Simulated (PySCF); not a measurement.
C$_{4}$H$_{5}$ClS$_{2}$Si

Input file:

```
{"job": {"kind": "uv", "xc": "PBE0", "basis": "def2-SVPD", "nstates": 8, "ntriplets": 3}, "charge": 0, "multiplicity": 1}
C      2.621616    -1.594063    -1.110799
C      2.259274    -0.545331    -0.646288
Si     1.649725     1.055168     0.033008
Cl     2.667220     2.577495    -0.806473
S     -0.414896     1.317389    -0.709128
C     -1.202847     0.022037     0.124182
C     -2.658959    -0.105961    -0.154757
S     -0.415244    -0.992958     1.135440
H      2.945218    -2.512376    -1.509600
H      1.613502     1.183253     1.476456
H     -3.103701    -0.853001     0.498172
H     -2.807867    -0.404319    -1.193494
H     -3.157429     0.853155    -0.015696
```

Run with:

```sh
OMP_NUM_THREADS=1 python probes_run.py task.json out
```

Geometry: GFN2-xTB.

All numbers below come from PySCF, PBE0/def2-SVPD, SCF density, gas phase.

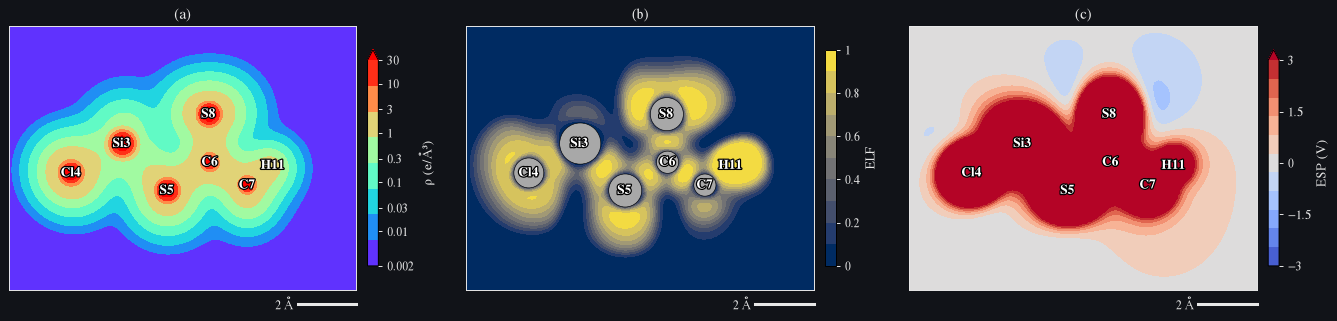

Figure 1. (a) electron density; (b) ELF; (c) molecular electrostatic potential on the plane of atoms S5, C6 and C7. Grey discs cover the atomic cores in the ELF map.

What does the map show?

The section cuts through Si, Cl, S, C and H sites.
C–S (1.63 Å): ρ at the midpoint is about 1.6 e/Å³; the ELF peaks at about 0.90 between the atoms; a covalent bond.
Si–Cl (2.01 Å): ρ is about 0.94 e/Å³ halfway; the ELF peaks at about 0.90 between the atoms; a polar covalent bond.
Si–S (2.21 Å): the density is about 0.75 e/Å³ at the midpoint; the ELF peaks at about 0.95 between the atoms; localised, covalent bonding.
C–S (1.73 Å): ρ is about 1.4 e/Å³ halfway; the ELF peaks at about 0.90 between the atoms; localised, covalent bonding.
The ELF also peaks beside S5, Cl4 and S8, away from the bonds: lone-pair regions.
In this plane, outside the dense part of the molecule, the potential is most negative (−1.0 V) near S8.

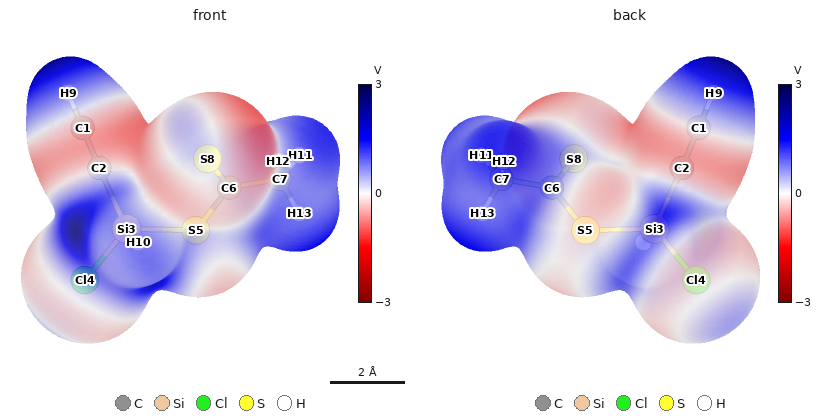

Figure 2. The molecular electrostatic potential painted on the density surface at 0.004 e/bohr³, seen from the front and from behind; the colour scale runs from red (negative) to blue (positive).

Which sites attract a positive test charge, and which a negative one?

A positive charge is drawn to the negative regions and a negative charge to the positive ones. The most negative region (about −0.9 V) lies over S8, the most positive (about +2.4 V) over Si3 and H9. Cl4 shows a σ-hole: about +0.6 V at the tip opposite its bond, against about −0.2 V on its flanks.

Run time: the TDDFT PBE0/def2-SVPD run behind this (13 atoms in its input) took 93 s of wall time on one thread of Arm Neoverse N1, with a peak memory of 0.91 GiB. The host was shared with other jobs, which can slow a run.
